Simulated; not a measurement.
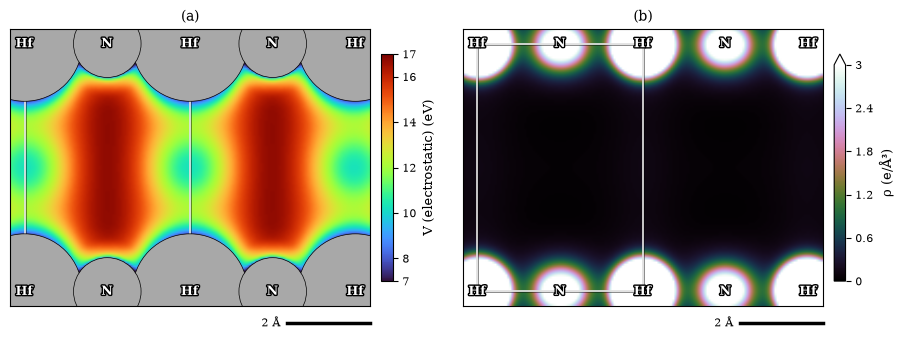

*HfN. (a) electrostatic potential (local pseudopotential plus Hartree) felt by an electron; (b) valence electron density on the (110) plane of the conventional cell. Grey discs cover the atomic cores in the potential map.*

Space group P6/mmm; a generated structure, not necessarily the stable one.

All numbers below come from Kohn-Sham DFT of a periodic cell, PBE, built-in PAW.

In a PAW calculation such maps are meaningful between the atoms, not at the nuclei.

```xyz
2
Lattice="3.4332 0.0000 0.0000 -1.7166 2.9732 0.0000 0.0000 0.0000 3.9698" Properties=species:S:1:pos:R:3 pbc="T T T"
Hf    0.0000    0.0000    1.9849
N     0.0000    0.0000    0.0000
```

**Interpret the plot.**

- Atoms in the plane: Hf and N.
- Hf–N (1.98 Å): ρ is about 1.1 e/Å³ halfway, with its minimum of 1 e/Å³ about 1.1 Å from Hf.
- Between the atoms the lowest density in this plane is 0.03 e/Å³.
- Outside the cores the potential energy rises away from the atoms and is highest about 1.9 Å from the nearest atoms; its zero is arbitrary.

Run time: a run of the PBE single point behind this (2 atoms in its input) took 2 s on one thread of Intel Xeon at 2.3 GHz, with a peak memory of 0.36 GiB. The host was shared with other jobs. The program was a development build.
